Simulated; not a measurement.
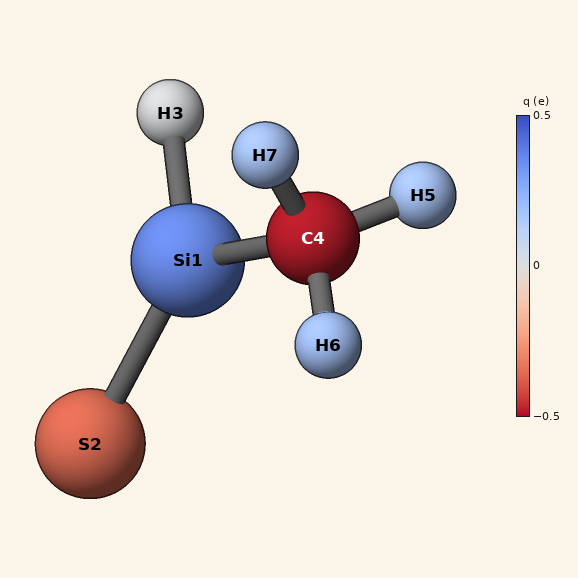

Atoms are coloured by their Mulliken charges. Computed geometry: PBE0-D4/def2-TZVP optimisation. Properties computed with RKS PBE0-D4/def2-TZVP.

Question: Which atom carries the highest charge (most positive or least negative)?

Answer: Si1 (0.34 e).

Question: And the lowest?

Answer: C4 (−0.47 e).

List the Mulliken charges.

```
atom  value (e)
 Si1       0.34
  S2      −0.34
  H3       0.00
  C4      −0.47
  H5       0.15
  H6       0.17
  H7       0.15
```

Mulliken values depend strongly on the basis set and can even reverse the polarity of a bond.

Time and hardware: the PBE0-D4/def2-TZVP relaxation behind this (7 atoms in its input) took 8.5 s of wall time on 4 threads of Intel Xeon 6975P-C. The host was shared with other jobs. The program was a development build.
